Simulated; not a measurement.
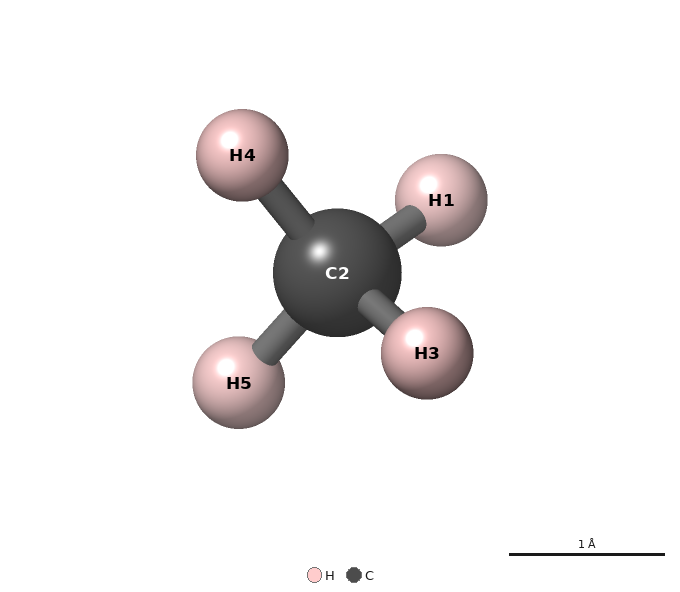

Atoms carry their numbers in the input. The geometry was computed by an optimisation with PBE0-D4/def2-TZVP.

List the bonds and their lengths.

```tsv
bond	length (Å)
H1–C2	1.090
C2–H3	1.090
C2–H4	1.090
C2–H5	1.090
```

The PBE0-D4/def2-TZVP relaxation behind this (5 atoms in its input) took 0.7 s on 4 threads of Arm Neoverse V2. The host was shared with other jobs. The program was a development build.
